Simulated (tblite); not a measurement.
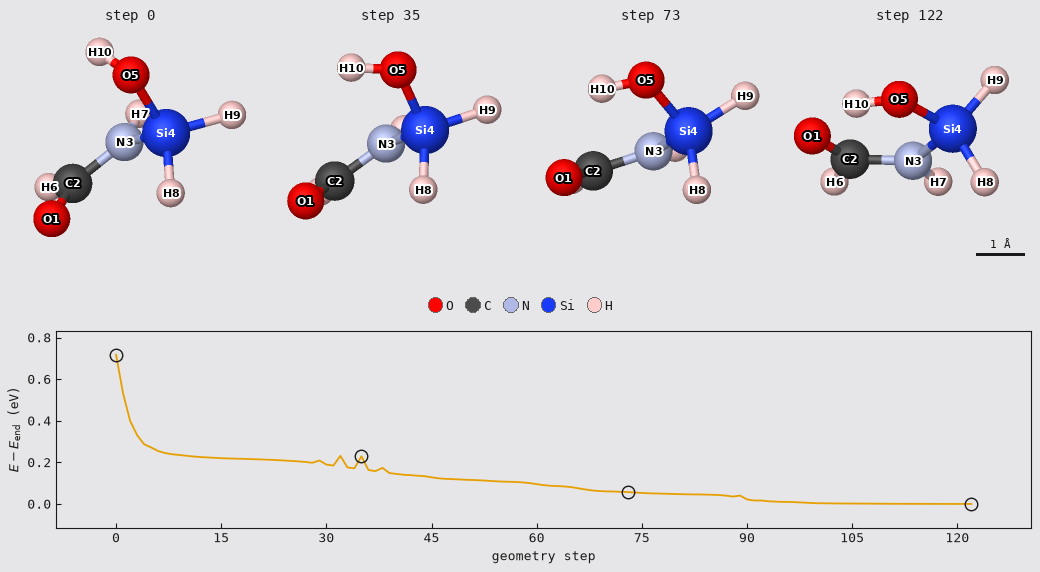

Frames of a relaxation of CH$_{5}$NO$_{2}$Si, marked on the history of the run. Style: ball-and-stick. Shown from a free direction.

These are results of GFN2-xTB geometry optimisation, gas phase in tblite, not measurements. 

### Describe the path.

Over 122 geometry steps the energy falls by 0.718 eV. The atom that moves furthest after the best rigid fit is O1 (1.80 Å). By element the largest moves are O 1.80 Å, H 1.50 Å, C 0.52 Å, N 0.44 Å, Si 0.18 Å. Near-neighbour distances that change, for instance: Si4–O5 1.703 → 1.602 Å, C2–N3 1.413 → 1.340 Å, N3–H7 1.052 → 1.006 Å, O1–C2 1.245 → 1.212 Å. Bond angles that change, for instance: H8–Si4–H9 106.3° → 115.1°, N3–Si4–H8 111.5° → 105.5°, N3–C2–H6 119.7° → 113.8°. Among other motions, groups turn about N3–Si4 by about 90°. From step 0 to 35: H10 moves most (0.70 Å), energy −0.488 eV. From step 35 to 73: O1 moves most (0.51 Å), energy −0.172 eV. From step 73 to 122: O1 moves most (0.92 Å), energy −0.057 eV.

| step | E − E(0), eV |
| --- | --- |
| 0 | 0.0000 |
| 1 | -0.1856 |
| 2 | -0.3178 |
| 3 | -0.3866 |
| 4 | -0.4308 |
| 5 | -0.4460 |
| 6 | -0.4635 |
| 7 | -0.4730 |
| 8 | -0.4788 |
| 9 | -0.4823 |
| 10 | -0.4860 |
| 16 | -0.4991 |
| 22 | -0.5055 |
| 28 | -0.5199 |
| 34 | -0.5467 |
| 39 | -0.5697 |
| 45 | -0.5900 |
| 51 | -0.6027 |
| 57 | -0.6121 |
| 63 | -0.6321 |
| 69 | -0.6559 |
| 75 | -0.6649 |
| 81 | -0.6712 |
| 87 | -0.6778 |
| 93 | -0.7049 |
| 98 | -0.7111 |
| 104 | -0.7157 |
| 110 | -0.7169 |
| 116 | -0.7175 |
| 122 | -0.7178 |

The GFN2-xTB geometry optimisation behind this (10 atoms in its input) took 0.79 s (wall time) on one thread of Arm Neoverse N1, with a peak memory of 0.18 GiB. The host was shared, so the time is rough.
